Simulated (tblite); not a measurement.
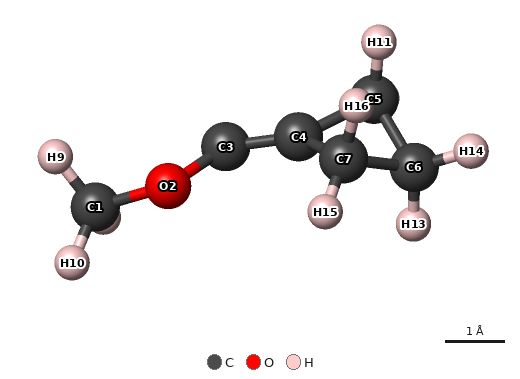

This is the input geometry for a relaxation of C6H9O (multiplicity 2). A ball-and-stick model, seen from a free direction.

Method: tblite 0.8.0, GFN2-xTB geometry optimisation, gas phase.

```xyz
16

C     3.2578   -0.0523    0.4282
O     1.9223    0.2170   -0.0560
C     0.8653    0.1973    0.8566
C    -0.4046    0.2276    0.4412
C    -1.7678    0.2151    1.0929
C    -2.1841   -0.6145   -0.1368
C    -1.1415    0.2587   -0.8634
H     3.2555   -0.7261    1.3194
H     3.6748    0.9395    0.6874
H     3.8490   -0.5625   -0.3604
H    -2.1382    1.2536    1.0639
H    -1.8148   -0.2866    2.0504
H    -1.8798   -1.6775   -0.0844
H    -3.2190   -0.4411   -0.4441
H    -0.6478   -0.1959   -1.7084
H    -1.6346    1.2566   -1.0306
```

What does the optimiser find from here?

Answer. The atom that moves furthest after the best rigid fit is H16 (1.17 Å). By element the largest moves are H 1.17 Å, O 0.53 Å, C 0.51 Å. Among the contacts that change: O2–C3 1.397 → 1.337 Å, C3–C4 1.336 → 1.296 Å, C4–C7 1.499 → 1.538 Å, C7–H16 1.126 → 1.089 Å. Among the angles between lasting bonds that change: O2–C3–C4 121.0° → 135.5°, C6–C7–H16 106.0° → 115.6°, H15–C7–H16 117.2° → 109.2°. Among other motions, torsion angles change about O2–C3 by about 35°, C1–O2 by about 30°. After 144 geometry steps the energy has fallen by 22.6 kcal/mol. Cost: 0.63 s on 1 thread of Arm Neoverse V2, on a shared host.

Step by step:

```tsv
step	E − E(0), kcal/mol
0	0.00
1	-5.86
2	-9.18
3	-10.93
4	-12.49
5	-13.01
6	-13.52
7	-13.95
8	-14.38
9	-14.73
10	-15.07
17	-18.07
24	-20.40
31	-21.19
38	-21.39
45	-21.49
52	-21.67
59	-21.84
66	-21.97
73	-21.99
81	-22.04
88	-22.16
95	-22.28
102	-22.40
109	-22.42
116	-22.45
123	-22.46
130	-22.52
137	-22.56
144	-22.57
```

The structure at the end:

```xyz
16

C     3.1811    0.1252    0.4420
O     2.0116    0.7424   -0.0566
C     0.8929    0.5164    0.6403
C    -0.3330    0.2118    0.3488
C    -1.5990    0.1324    1.1644
C    -2.3644   -0.2975   -0.1001
C    -1.0707   -0.2400   -0.9225
H     3.0721   -0.9637    0.4696
H     3.4146    0.4841    1.4499
H     3.9865    0.3973   -0.2388
H    -1.9166    1.0810    1.5963
H    -1.5711   -0.6168    1.9554
H    -2.8124   -1.2870   -0.0380
H    -3.1228    0.4133   -0.4207
H    -0.7261   -1.1944   -1.3172
H    -1.0503    0.5043   -1.7169
```

The end point in the same view:

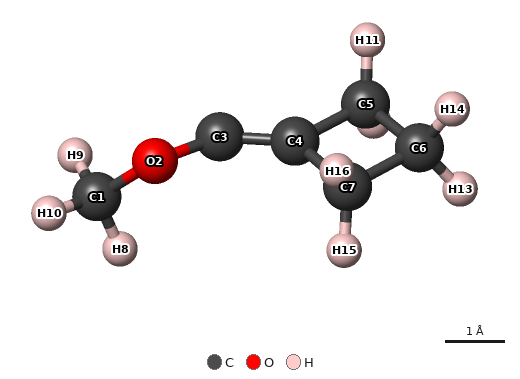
